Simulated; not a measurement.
# WH3ClOF4: nudged elastic band (part 1 of 2)

System: WH3ClOF4.
Method: RKS PBE-D4/def2-SVP.

The run did not end well. It belongs to a series of runs on one base structure; here: band between the two ends.

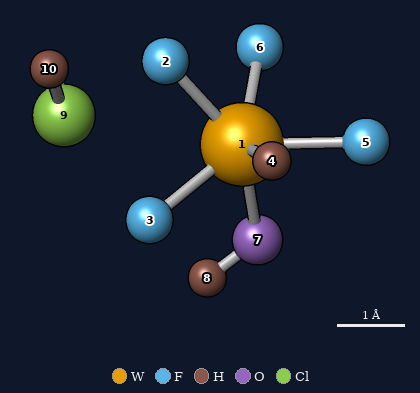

*The input geometry (ball-and-stick view, seen at a tilt; atoms are numbered from 1 in the order of the input). Sticks mark near contacts.*

**Input**
```yaml
crystal:
  periodic: [false, false, false]
  atoms:
    - { symbol: W, position_ang: [-0.262134, 0.138934, 0.044546] }
    - { symbol: F, position_ang: [0.115443, 0.036173, 1.894568] }
    - { symbol: F, position_ang: [1.422381, 1.00975, 0.10621] }
    - { symbol: H, position_ang: [-0.727528, 1.716518, 0.494664] }
    - { symbol: F, position_ang: [-1.950643, 0.440806, -0.711112] }
    - { symbol: F, position_ang: [-1.027336, -1.53868, 0.426363] }
    - { symbol: O, position_ang: [0.299888, -0.126759, -1.737547] }
    - { symbol: H, position_ang: [1.25366, -0.143818, -1.952964] }
    - { symbol: Cl, position_ang: [2.134981, -2.081885, 0.57055] }
    - { symbol: H, position_ang: [1.902288, -1.549339, 1.73542] }
basis:
  gaussian: { orbitals: def2-SVP }
hamiltonian:
  xc: pbe
  dispersion: d4
neb:
  order_check: false
  images: 5
  f_tol: 0.05
  max_iterations: 60
  final_atoms:
    - { symbol: W, position_ang: [0.25647093, -0.16747434, -0.17325204] }
    - { symbol: F, position_ang: [-0.39976884, -0.59672169, 2.24828688] }
    - { symbol: F, position_ang: [1.51474357, 1.1293122, -0.85948198] }
    - { symbol: H, position_ang: [0.51196296, 1.07200775, 0.96493389] }
    - { symbol: F, position_ang: [-1.43460321, 0.59731053, -0.03861108] }
    - { symbol: F, position_ang: [-0.49798349, -1.88308953, 0.04402748] }
    - { symbol: O, position_ang: [0.15057021, -0.38725979, -2.04712111] }
    - { symbol: H, position_ang: [0.53747645, 0.33969162, -2.58337213] }
    - { symbol: Cl, position_ang: [2.12198997, -1.12732498, 0.88206337] }
    - { symbol: H, position_ang: [0.40014145, -1.07475178, 2.43322471] }
  initial_path:
    images:
      - { positions_ang: [[-0.262134, 0.138934, 0.044546], [0.115443, 0.036173, 1.894568], [1.422381, 1.00975, 0.10621], [-0.727528, 1.716518, 0.494664], [-1.950643, 0.440806, -0.711112], [-1.027336, -1.53868, 0.426363], [0.299888, -0.126759, -1.737547], [1.25366, -0.143818, -1.952964], [2.134981, -2.081885, 0.57055], [1.902288, -1.549339, 1.73542]] }
      - { positions_ang: [[-0.17448234, 0.09240549, 0.02822008], [0.06280036, 0.01760303, 1.9947323], [1.56506842, 0.67565964, 0.08149178], [-0.4873612, 1.71743483, 0.33316978], [-1.91669577, 0.29094334, -0.48771429], [-0.68180307, -1.64264184, 0.27752555], [0.21292831, -0.07917202, -1.80635946], [1.02568032, 0.17531414, -2.05659758], [2.00801863, -2.00369118, 0.66790945], [1.54684634, -1.34215543, 1.83832041]] }
      - { positions_ang: [[-0.08683068, 0.04587698, 0.01189415], [0.01015772, -0.00096694, 2.09489659], [1.70775585, 0.34156928, 0.05677355], [-0.2471944, 1.71835165, 0.17167557], [-1.88274853, 0.14108067, -0.26431658], [-0.33627014, -1.74660367, 0.12868809], [0.12596861, -0.03158505, -1.87517192], [0.79770065, 0.49444629, -2.16023116], [1.88105626, -1.92549735, 0.7652689], [1.19140467, -1.13497186, 1.94122081]] }
      - { positions_ang: [[0.00082099, -0.00065154, -0.00443177], [-0.04248491, -0.01953691, 2.19506089], [1.85044327, 0.00747892, 0.03205533], [-0.00702761, 1.71926848, 0.01018135], [-1.8488013, -0.00878199, -0.04091887], [0.00926278, -1.85056551, -0.02014936], [0.03900892, 0.01600193, -1.94398438], [0.56972097, 0.81357843, -2.26386474], [1.75409388, -1.84730353, 0.86262834], [0.83596301, -0.92778829, 2.04412122]] }
      - { positions_ang: [[0.08603763, -0.05625914, -0.06070519], [-0.16157956, -0.21193184, 2.21280288], [1.73854337, 0.38142335, -0.26512377], [0.16596925, 1.5035149, 0.3284322], [-1.71073527, 0.19324885, -0.0401496], [-0.15981931, -1.86140685, 0.00124292], [0.07619601, -0.11841864, -1.97836329], [0.5589728, 0.65561616, -2.37036721], [1.87672591, -1.60731068, 0.86910668], [0.69068915, -0.97677612, 2.17382238]] }
      - { positions_ang: [[0.17125428, -0.11186674, -0.11697862], [-0.2806742, -0.40432676, 2.23054488], [1.62664347, 0.75536777, -0.56230287], [0.3389661, 1.28776132, 0.64668304], [-1.57266924, 0.39527969, -0.03938034], [-0.3289014, -1.87224819, 0.0226352], [0.11338311, -0.25283921, -2.0127422], [0.54822463, 0.49765389, -2.47686967], [1.99935794, -1.36731783, 0.87558503], [0.5454153, -1.02576395, 2.30352355]] }
      - { positions_ang: [[0.25647093, -0.16747434, -0.17325204], [-0.39976884, -0.59672169, 2.24828688], [1.51474357, 1.1293122, -0.85948198], [0.51196296, 1.07200775, 0.96493389], [-1.43460321, 0.59731053, -0.03861108], [-0.49798349, -1.88308953, 0.04402748], [0.15057021, -0.38725979, -2.04712111], [0.53747645, 0.33969162, -2.58337213], [2.12198997, -1.12732498, 0.88206337], [0.40014145, -1.07475178, 2.43322471]] }
```

Run as:
```bash
dft run input.yaml --threads 4 --pin off --max-ram 5120MiB --backend cpu --events-out ev --progress --plain --runs-dir out
```

**Log**
```
Engine: dft, aarch64-unknown-linux-gnu
Functional definition: PBE
  parameter kappa = 0.804
  parameter beta = 0.06672455060314922
  exchange = pbe_x(kappa = kappa, mu = beta*pi^2/3)
  correlation = pbe_c(beta = beta)
1411 factors; their error is unknown
mean field evaluation 1: about -27273.2792 eV, gradient 8.9e1 eV
mean field evaluation 2: about -27053.5129 eV, gradient 3.0e2 eV
mean field evaluation 4: about -27284.7630 eV, gradient 3.9e1 eV
mean field evaluation 8: about -27287.4346 eV, gradient 1.1e0 eV
mean field evaluation 16: about -27287.3559 eV, gradient 1.7e-2 eV
mean field -27287.35586944 eV, -1002.7918321679 hartree, gradient 5.7e-5 eV, S^2 0.000000; 0 other end points of the search recorded, 0 dependent functions left out
the calculation of the forces begins
reference -27287.35593971 eV, -1002.7918347503 hartree; 39, 39 occupied and 96, 96 virtual orbitals, 1411 factors
1411 factors; their error is unknown
mean field evaluation 32: about -27287.1349 eV, gradient 2.9e-1 eV
mean field -27287.05201684 eV, -1002.7806657906 hartree, gradient 9.2e-6 eV, S^2 0.000000; 0 other end points of the search recorded, 0 dependent functions left out
[... from here on the field's lines of each further geometry are left out, up to the last ...]
NEB iter   1: max|band force component| = 8.231e0 eV/Å  barrier→ = 6.9060 eV  barrier← = 6.6128 eV  Δτ_max = 0.2000 Å  (446 SCF iters)
NEB iter   2: max|band force component| = 5.102e0 eV/Å  barrier→ = 4.0330 eV  barrier← = 3.7398 eV  Δτ_max = 0.2000 Å  (223 SCF iters)
NEB iter   3: max|band force component| = 2.517e0 eV/Å  barrier→ = 2.3665 eV  barrier← = 2.0733 eV  Δτ_max = 0.2000 Å  (208 SCF iters)
NEB iter   4: max|band force component| = 2.735e0 eV/Å  barrier→ = 1.4331 eV  barrier← = 1.1398 eV  Δτ_max = 0.0984 Å  (201 SCF iters)
NEB iter   5: max|band force component| = 1.329e0 eV/Å  barrier→ = 0.9907 eV  barrier← = 0.6975 eV  Δτ_max = 0.1832 Å  (179 SCF iters)
NEB iter   6: max|band force component| = 1.162e0 eV/Å  barrier→ = 0.8227 eV  barrier← = 0.5295 eV  Δτ_max = 0.1021 Å  (177 SCF iters)
NEB iter   7: max|band force component| = 7.135e-1 eV/Å  barrier→ = 0.8031 eV  barrier← = 0.5099 eV  Δτ_max = 0.1888 Å  (170 SCF iters)
NEB iter   8: max|band force component| = 6.075e-1 eV/Å  barrier→ = 0.7484 eV  barrier← = 0.4552 eV  Δτ_max = 0.2000 Å  (184 SCF iters)
NEB iter   9: max|band force component| = 3.464e-1 eV/Å  barrier→ = 0.6789 eV  barrier← = 0.3857 eV  CI = image 4  Δτ_max = 0.2000 Å  (187 SCF iters)
NEB iter  10: max|band force component| = 5.720e-1 eV/Å  barrier→ = 0.7059 eV  barrier← = 0.4126 eV  CI = image 4  Δτ_max = 0.1010 Å  (181 SCF iters)
NEB iter  11: max|band force component| = 6.374e-1 eV/Å  barrier→ = 0.6169 eV  barrier← = 0.3237 eV  CI = image 4  Δτ_max = 0.1011 Å  (186 SCF iters)
NEB iter  12: max|band force component| = 6.306e-1 eV/Å  barrier→ = 0.5361 eV  barrier← = 0.2428 eV  CI = image 4  Δτ_max = 0.1020 Å  (183 SCF iters)
NEB iter  13: max|band force component| = 4.852e-1 eV/Å  barrier→ = 0.4692 eV  barrier← = 0.1760 eV  CI = image 4  Δτ_max = 0.1028 Å  (179 SCF iters)
NEB iter  14: max|band force component| = 7.377e-1 eV/Å  barrier→ = 0.4613 eV  barrier← = 0.1681 eV  CI = image 5  Δτ_max = 0.1010 Å  (178 SCF iters)
NEB iter  15: max|band force component| = 8.410e-1 eV/Å  barrier→ = 0.4623 eV  barrier← = 0.1691 eV  CI = image 5  Δτ_max = 0.1014 Å  (183 SCF iters)
NEB iter  16: max|band force component| = 9.096e-1 eV/Å  barrier→ = 0.4591 eV  barrier← = 0.1658 eV  CI = image 5  Δτ_max = 0.2000 Å  (185 SCF iters)
NEB iter  17: max|band force component| = 9.800e-1 eV/Å  barrier→ = 0.4575 eV  barrier← = 0.1642 eV  CI = image 5  Δτ_max = 0.1000 Å  (179 SCF iters)
NEB iter  18: max|band force component| = 7.437e-1 eV/Å  barrier→ = 0.4559 eV  barrier← = 0.1626 eV  CI = image 5  Δτ_max = 0.1005 Å  (173 SCF iters)
NEB iter  19: max|band force component| = 8.204e-1 eV/Å  barrier→ = 0.4965 eV  barrier← = 0.2033 eV  CI = image 3  Δτ_max = 0.1015 Å  (183 SCF iters)
NEB iter  20: max|band force component| = 1.129e0 eV/Å  barrier→ = 0.4480 eV  barrier← = 0.1547 eV  CI = image 5  Δτ_max = 0.2000 Å  (185 SCF iters)
NEB iter  21: max|band force component| = 9.930e-1 eV/Å  barrier→ = 0.5369 eV  barrier← = 0.2437 eV  CI = image 3  Δτ_max = 0.1753 Å  (189 SCF iters)
NEB iter  22: max|band force component| = 6.439e-1 eV/Å  barrier→ = 0.5079 eV  barrier← = 0.2146 eV  CI = image 3  Δτ_max = 0.2000 Å  (178 SCF iters)
NEB iter  23: max|band force component| = 1.368e0 eV/Å  barrier→ = 0.4449 eV  barrier← = 0.1517 eV  CI = image 5  Δτ_max = 0.2000 Å  (177 SCF iters)
NEB iter  24: max|band force component| = 3.844e0 eV/Å  barrier→ = 0.7734 eV  barrier← = 0.4801 eV  CI = image 3  Δτ_max = 0.0998 Å  (204 SCF iters)
NEB iter  25: max|band force component| = 2.974e0 eV/Å  barrier→ = 0.6449 eV  barrier← = 0.3516 eV  CI = image 3  Δτ_max = 0.1929 Å  (178 SCF iters)
NEB iter  26: max|band force component| = 8.609e-1 eV/Å  barrier→ = 0.4356 eV  barrier← = 0.1423 eV  CI = image 5  Δτ_max = 0.1565 Å  (185 SCF iters)
NEB iter  27: max|band force component| = 5.284e-1 eV/Å  barrier→ = 0.4559 eV  barrier← = 0.1626 eV  CI = image 5  Δτ_max = 0.1444 Å  (183 SCF iters)
NEB iter  28: max|band force component| = 5.123e-1 eV/Å  barrier→ = 0.4547 eV  barrier← = 0.1614 eV  CI = image 5  Δτ_max = 0.1989 Å  (182 SCF iters)
NEB iter  29: max|band force component| = 4.292e-1 eV/Å  barrier→ = 0.4539 eV  barrier← = 0.1606 eV  CI = image 5  Δτ_max = 0.2000 Å  (183 SCF iters)
NEB iter  30: max|band force component| = 3.642e-1 eV/Å  barrier→ = 0.4538 eV  barrier← = 0.1605 eV  CI = image 5  Δτ_max = 0.1306 Å  (183 SCF iters)
NEB iter  31: max|band force component| = 2.578e-1 eV/Å  barrier→ = 0.4536 eV  barrier← = 0.1604 eV  CI = image 5  Δτ_max = 0.1052 Å  (167 SCF iters)
NEB iter  32: max|band force component| = 1.474e-1 eV/Å  barrier→ = 0.4535 eV  barrier← = 0.1603 eV  CI = image 5  Δτ_max = 0.1873 Å  (177 SCF iters)
NEB iter  33: max|band force component| = 1.875e-1 eV/Å  barrier→ = 0.4535 eV  barrier← = 0.1603 eV  CI = image 5  Δτ_max = 0.0940 Å  (175 SCF iters)
NEB iter  34: max|band force component| = 4.209e-1 eV/Å  barrier→ = 0.4535 eV  barrier← = 0.1602 eV  CI = image 5  Δτ_max = 0.0465 Å  (184 SCF iters)
NEB iter  35: max|band force component| = 2.848e-1 eV/Å  barrier→ = 0.4535 eV  barrier← = 0.1602 eV  CI = image 5  Δτ_max = 0.0465 Å  (169 SCF iters)
NEB iter  36: max|band force component| = 1.232e-1 eV/Å  barrier→ = 0.4535 eV  barrier← = 0.1602 eV  CI = image 5  Δτ_max = 0.0931 Å  (171 SCF iters)
NEB iter  37: max|band force component| = 2.475e-1 eV/Å  barrier→ = 0.4535 eV  barrier← = 0.1602 eV  CI = image 5  Δτ_max = 0.0462 Å  (158 SCF iters)
NEB iter  38: max|band force component| = 2.344e-1 eV/Å  barrier→ = 0.4535 eV  barrier← = 0.1602 eV  CI = image 5  Δτ_max = 0.0465 Å  (157 SCF iters)
NEB iter  39: max|band force component| = 2.113e-1 eV/Å  barrier→ = 0.4535 eV  barrier← = 0.1602 eV  CI = image 5  Δτ_max = 0.0466 Å  (155 SCF iters)
NEB iter  40: max|band force component| = 1.427e-1 eV/Å  barrier→ = 0.4535 eV  barrier← = 0.1602 eV  CI = image 5  Δτ_max = 0.0466 Å  (154 SCF iters)
NEB iter  41: max|band force component| = 1.444e-1 eV/Å  barrier→ = 0.4535 eV  barrier← = 0.1602 eV  CI = image 5  Δτ_max = 0.0233 Å  (157 SCF iters)
NEB iter  42: max|band force component| = 1.526e-1 eV/Å  barrier→ = 0.4535 eV  barrier← = 0.1602 eV  CI = image 5  Δτ_max = 0.0232 Å  (155 SCF iters)
NEB iter  43: max|band force component| = 1.797e-1 eV/Å  barrier→ = 0.4535 eV  barrier← = 0.1602 eV  CI = image 5  Δτ_max = 0.0466 Å  (156 SCF iters)
NEB iter  44: max|band force component| = 2.430e-1 eV/Å  barrier→ = 0.4535 eV  barrier← = 0.1602 eV  CI = image 5  Δτ_max = 0.0914 Å  (157 SCF iters)
NEB iter  45: max|band force component| = 3.913e-1 eV/Å  barrier→ = 0.4535 eV  barrier← = 0.1602 eV  CI = image 5  Δτ_max = 0.0462 Å  (161 SCF iters)
NEB iter  46: max|band force component| = 3.727e-1 eV/Å  barrier→ = 0.4535 eV  barrier← = 0.1602 eV  CI = image 5  Δτ_max = 0.0462 Å  (154 SCF iters)
NEB iter  47: max|band force component| = 3.213e-1 eV/Å  barrier→ = 0.4535 eV  barrier← = 0.1602 eV  CI = image 5  Δτ_max = 0.0462 Å  (154 SCF iters)
NEB iter  48: max|band force component| = 4.089e-1 eV/Å  barrier→ = 0.4535 eV  barrier← = 0.1602 eV  CI = image 5  Δτ_max = 0.0928 Å  (153 SCF iters)
NEB iter  49: max|band force component| = 5.395e-1 eV/Å  barrier→ = 0.4535 eV  barrier← = 0.1602 eV  CI = image 5  Δτ_max = 0.0461 Å  (174 SCF iters)
NEB iter  50: max|band force component| = 4.779e-1 eV/Å  barrier→ = 0.4535 eV  barrier← = 0.1602 eV  CI = image 5  Δτ_max = 0.0921 Å  (153 SCF iters)
NEB iter  51: max|band force component| = 3.258e-1 eV/Å  barrier→ = 0.4535 eV  barrier← = 0.1602 eV  CI = image 5  Δτ_max = 0.1831 Å  (165 SCF iters)
NEB iter  52: max|band force component| = 5.465e-1 eV/Å  barrier→ = 0.4535 eV  barrier← = 0.1602 eV  CI = image 5  Δτ_max = 0.1855 Å  (173 SCF iters)
NEB iter  53: max|band force component| = 3.415e-1 eV/Å  barrier→ = 0.4535 eV  barrier← = 0.1602 eV  CI = image 5  Δτ_max = 0.1801 Å  (173 SCF iters)
NEB iter  54: max|band force component| = 3.367e-1 eV/Å  barrier→ = 0.4535 eV  barrier← = 0.1602 eV  CI = image 5  Δτ_max = 0.1811 Å  (168 SCF iters)
NEB iter  55: max|band force component| = 3.277e-1 eV/Å  barrier→ = 0.4535 eV  barrier← = 0.1602 eV  CI = image 5  Δτ_max = 0.1832 Å  (155 SCF iters)
NEB iter  56: max|band force component| = 3.226e-1 eV/Å  barrier→ = 0.4535 eV  barrier← = 0.1602 eV  CI = image 5  Δτ_max = 0.1827 Å  (157 SCF iters)
NEB iter  57: max|band force component| = 2.576e-1 eV/Å  barrier→ = 0.4535 eV  barrier← = 0.1602 eV  CI = image 5  Δτ_max = 0.1821 Å  (154 SCF iters)
NEB iter  58: max|band force component| = 1.105e-1 eV/Å  barrier→ = 0.4535 eV  barrier← = 0.1602 eV  CI = image 5  Δτ_max = 0.1962 Å  (155 SCF iters)
NEB iter  59: max|band force component| = 1.409e-1 eV/Å  barrier→ = 0.4535 eV  barrier← = 0.1602 eV  CI = image 5  Δτ_max = 0.1017 Å  (154 SCF iters)
the calculation of the forces begins
reference -27287.24014631 eV, -1002.7875794213 hartree; 39, 39 occupied and 96, 96 virtual orbitals, 1411 factors
these checks for a lower state are left out or cut short: starts, cluster_reference, orbital_swaps, neighbouring_geometries, increment
1411 factors; their error is unknown
mean field -27286.89209603 eV, -1002.7747888092 hartree, gradient 9.9e-6 eV, S^2 0.000000; 0 other end points of the search recorded, 0 dependent functions left out
the calculation of the forces begins
reference -27286.89216879 eV, -1002.7747914832 hartree; 39, 39 occupied and 96, 96 virtual orbitals, 1411 factors
NEB iter  60: max|band force component| = 1.323e-1 eV/Å  barrier→ = 0.4535 eV  barrier← = 0.1602 eV  CI = image 5  Δτ_max = 0.1009 Å  (154 SCF iters)
```

Timing: the PBE-D4/def2-SVP path search behind this (10 atoms in its input) lasted 10 min of wall time on 4 threads of Arm Neoverse V1, with a peak memory of 0.22 GiB. The host was shared, and the program was a development build.
